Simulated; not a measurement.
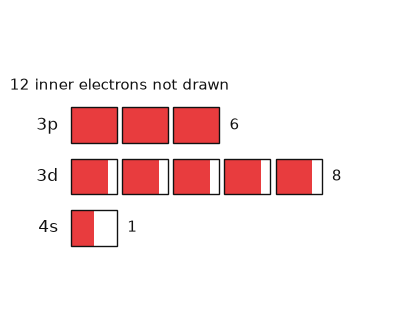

Fig. 1: The outer shells as the input fills them: a box for each of the 2l + 1 orbitals, shaded by the share of the shell that is filled, with the electron count at the right.

**Co: atomic calculation**

System: the neutral cobalt atom in the configuration [Ar] 3d8 4s1 (open shells shared over both j by 2j + 1).
Method: Dirac Kohn-Sham, PBE, spin-unpolarised, spherical densities, point nucleus (the in-house radial solver).

## Input file
```
Z 27
configuration [Ar] 3d8 4s1
relativity Dirac
functional pbe,pbe
spin unpolarised
j_filling average
nucleus point
c 137.035999084
```

Energies in input and log are in hartree, lengths in bohr.

Hardware: 1 thread of Intel Xeon, 108 GiB of memory available, shared host.

Launched within a batch (the task file carries these settings):
```bash
python <driver script> task.json out
```

## The program's output
```
1s1/2   1   2.0000        -278.80424260
2s1/2   1   2.0000         -32.83292622
2p1/2   1   2.0000         -28.45770117
2p3/2   1   4.0000         -27.91275984
3s1/2   1   2.0000          -3.58606637
3p1/2   1   2.0000          -2.28527307
3p3/2   1   4.0000          -2.21808176
3d3/2   1   3.2000          -0.15960554
3d5/2   1   4.8000          -0.15322018
4s1/2   1   1.0000          -0.16076371
Etot -1393.223147702918
Ekin 1414.1184786804035
Encl -3344.8991471804657
Eh 597.1224548520979
Exc -59.56493405495381
err 2.814457405112762e-09
it 17
```

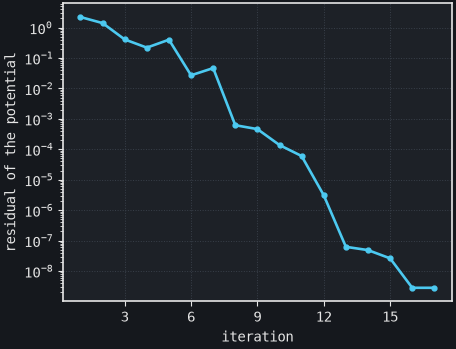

Fig. 2: Convergence: residual of the potential against the iteration. The residual falls almost steadily, with no more than small rises or pauses. It goes from 2.2 to 2.8×10⁻⁹ in 17 steps.

## Orbitals

| orbital | occupation | energy (eV) | ⟨r⟩ (bohr) | outer maximum (bohr) |
| --- | --- | --- | --- | --- |
| 1s | 2 | −7586.6 | 0.05619 | 0.0368 |
| 2s | 2 | −893.429 | 0.2552 | 0.213 |
| 2p1/2 | 2 | −774.373 | 0.2228 | 0.170 |
| 2p3/2 | 4 | −759.545 | 0.2259 | 0.173 |
| 3s | 2 | −97.582 | 0.7769 | 0.670 |
| 3p1/2 | 2 | −62.185 | 0.8156 | 0.675 |
| 3p3/2 | 4 | −60.357 | 0.8257 | 0.683 |
| 4s | 1 | −4.375 | 3.107 | 2.44 |
| 3d3/2 | 3.2 | −4.343 | 1.179 | 0.676 |
| 3d5/2 | 4.8 | −4.169 | 1.191 | 0.679 |

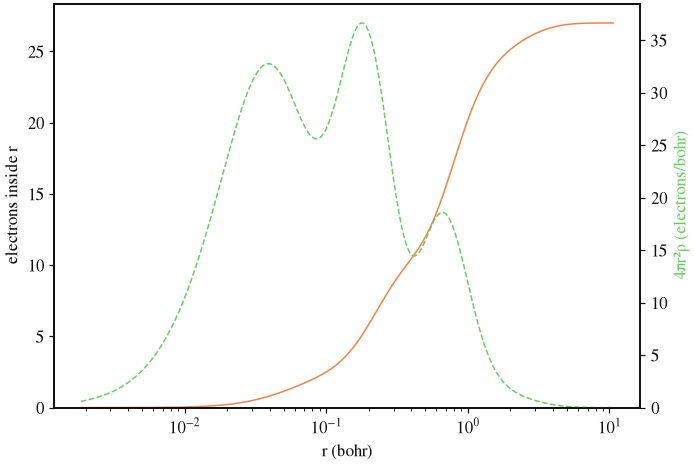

Fig. 3: The number of electrons inside radius r (solid) and the radial density 4πr²ρ (dashed). The count levels off at 27 electrons. Half of them lie within 0.591 bohr, 90 % within 1.64 bohr and 99 % within 4.09 bohr. The radial density has minima at 0.0855 and 0.420 bohr, where the count stands at 2.1 and 10.8; these part the shells that the density resolves.

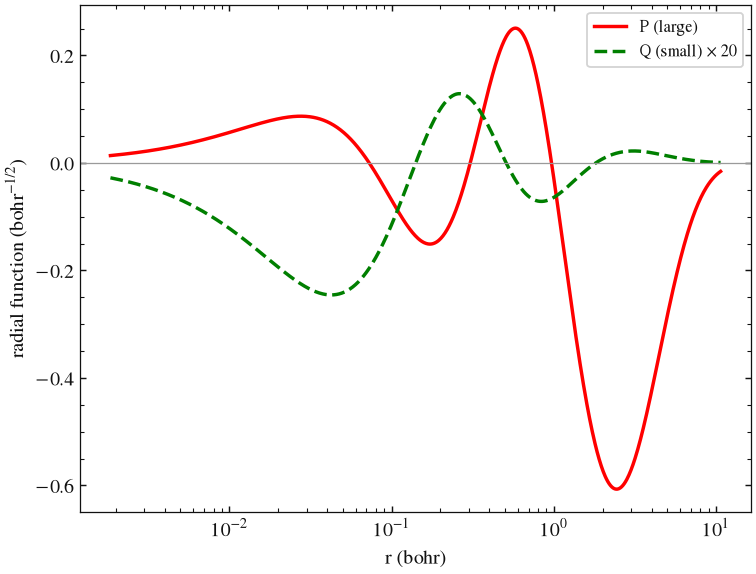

Fig. 4: The large and small radial components of the 4s1/2 spinor. The spinor has κ = −1: the large component has l = 0 and 3 radial nodes (r = 0.0729, 0.305 and 0.967 bohr), the small one has l = 1. The small component carries 0.0027 % of the norm; ⟨r⟩ = 3.11 bohr and the eigenvalue is −4.37 eV.

## Results in brief

| quantity | value |
| --- | --- |
| outcome | converged |
| total energy | −1393.2231 hartree |
| kinetic energy | 1414.1185 hartree |
| electron–nucleus energy | −3344.8991 hartree |
| Hartree energy | 597.122455 hartree |
| exchange–correlation energy | −59.564934 hartree |
| radius at density 0.001 e/bohr³ | 4.24 bohr |
| SCF iterations | 17 |

The run behind this needed 0.11 s on one thread of Intel Xeon Platinum 8559C. The machine was shared with other jobs.
